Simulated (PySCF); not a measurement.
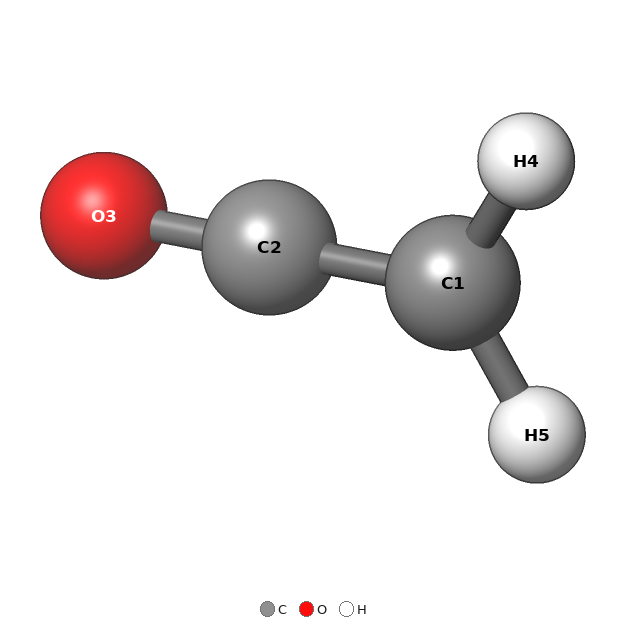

The geometry was computed by an optimisation with GFN2-xTB. No frequency run is at hand to confirm it as a minimum. Method: B3LYP/pcJ-1 indirect spin-spin coupling, non-relativistic, gas phase (PySCF 2.14.0). Isotopes: 13C, 1H, 17O.

Give the spin–spin coupling constants of these pairs, with the number of bonds between them: C1/O3, C2/H5, H4/H5, O3/H5.

```
  pair  bonds apart  J (Hz)
C1, O3            2     1.7
C2, H5            2     3.2
H4, H5            2   −22.9
O3, H5            3    −1.6
```

Timing: the B3LYP/pcJ-1 indirect spin-spin coupling run behind this (5 atoms in its input) took 3.6 s (wall time) on one thread (processor not recorded).
